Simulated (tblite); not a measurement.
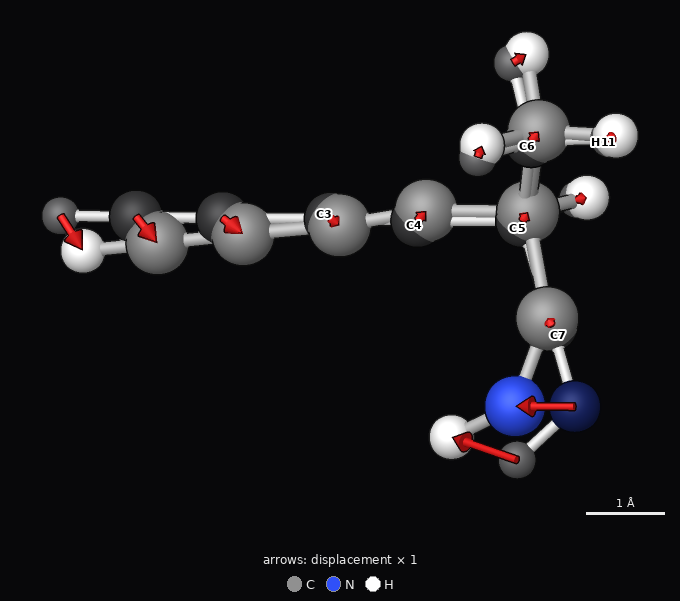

A relaxation of C$_{7}$H$_{6}$N (multiplicity 2). The starting structure is drawn faded, the final one solid; red arrows show the displacements, at their true length. The two geometries are superimposed by the best rigid fit.

Style: ball-and-stick. Shown at a tilt.

Method: GFN2-xTB geometry optimisation, gas phase in tblite 0.8.0. 

Q: What happened in the run?

A: The largest move after the best rigid fit is that of an H atom, 1.13 Å. By element the largest moves are H 1.13 Å, N 0.85 Å, C 0.47 Å. Among the contacts that change: C–C 1.526 → 1.356 Å, C–N 1.175 → 1.211 Å, C–C 1.475 → 1.445 Å, C–H 1.061 → 1.048 Å. Among the angles between lasting bonds that change: C–C–N 179.1° → 143.7°, C–N–H 111.9° → 130.2°, C–C–C 178.6° → 169.8°. Over 87 geometry steps the energy falls by 103.1 kJ/mol.

Run time: the GFN2-xTB geometry optimisation behind this (14 atoms in its input) took 0.49 s on one thread of Arm Neoverse V1, with a peak memory of 0.23 GiB. The host was shared, so the time is rough.
